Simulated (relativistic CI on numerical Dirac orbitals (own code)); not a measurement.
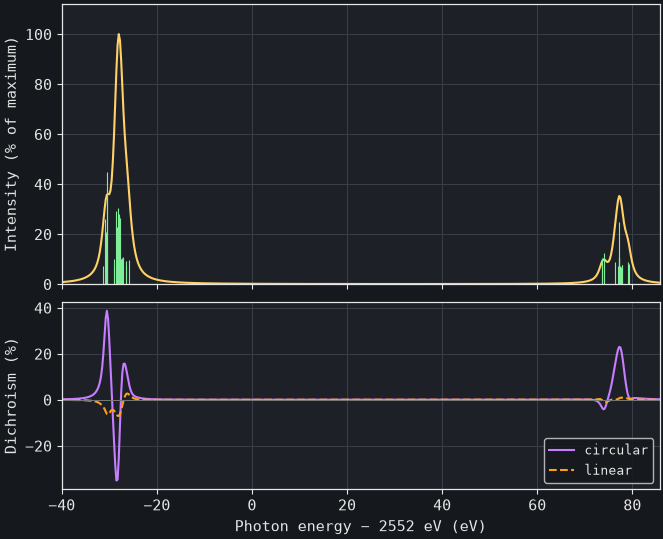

L₂,₃ X-ray absorption of Mo²⁺, [Kr] 4d⁴, in a field of Td symmetry with 10Dq = −4,750 cm⁻¹. Sticks are the strongest transitions, on a scale of their own. Multiplet model: relativistic Dirac–Coulomb–Breit theory, one configuration a step, Slater integrals scaled by 1, 300 K, Voigt broadening (Lorentzian 1.6 eV, Gaussian 0.5 eV full widths), computed with a radial Dirac CI code. Dichroism is for the ground state at zero temperature, magnetised by an exchange field of 10 meV on Sz (linear: z less the mean of x and y).

### What does the spectrum show?

The main maxima lie at 2524.0 eV (100), 2626.0 eV (10) and 2629.3 eV (35), heights in % of the largest; the centroid is at 2551.8 eV. The lower edge holds 0.73 of the intensity (branching ratio, edges parted at 2578 eV), and the core spin-orbit splitting of the orbitals is 109 eV. The ground state has S = 1.99. The circular dichroism (Δm = −1 less Δm = +1) is largest at 2521.5 eV, 39 % of the isotropic maximum; its integrals over the lower and upper edge are 0.033 and 0.031 of the sum over the three polarisations. The magnetised ground state has ⟨Lz⟩ = 0.78 and ⟨Sz⟩ = −1.32.

Note: free-ion energies, so absolute edge positions are off by a few eV from solids.
